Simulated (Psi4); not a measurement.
## SnH4O3 (SMILES [OH][SnH]([OH])[OH]): the HOMO–LUMO gap, rung by rung

The species is SnH4O3 (8 atoms), meant as a singlet with charge 0. SMILES: `[OH][SnH]([OH])[OH]`. The shape was relaxed beforehand at PBE0/def2-TZVP. This is one conformer, not always the lowest.

Each level gives the HOMO–LUMO gap (eV). The values are calculated.

| level | kind | program | value (eV) | CPU time |
| --- | --- | --- | --- | --- |
| PBE-D4/def2-TZVPP (density fitting, core potential) | GGA | Psi4 | 5.19 | 38 s |
| r2SCAN-D4/def2-TZVPP (density fitting, core potential) | meta-GGA | Psi4 | 5.91 | 81 s |
| B3LYP-D4/def2-TZVPP (density fitting, core potential) | global hybrid | Psi4 | 7.19 | 30 s |
| PBE0-D4/def2-TZVPP (density fitting, core potential) | global hybrid | Psi4 | 7.83 | 31 s |
| wB97M-V/def2-TZVPP (density fitting, core potential) | range-separated hybrid | Psi4 | 12.09 | 88 s |

The values span 5.19 to 12.09 eV. Orbital gaps aren't excitation energies; they tend to grow with the share of exact exchange. Times are those of the runs behind each value, whatever else they computed, on shared processors: orders of magnitude only.

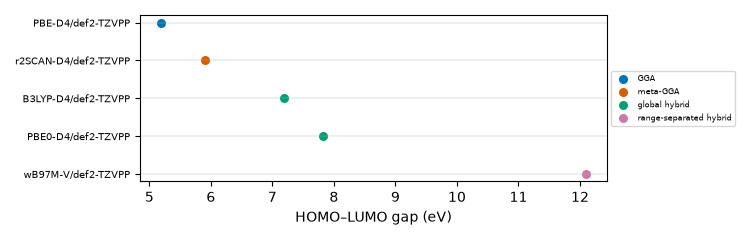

The values of the table, level by level.

Hardware for the timed runs behind this: 2 threads of Intel Xeon 6975P-C (Granite Rapids). The hosts were shared with other jobs.
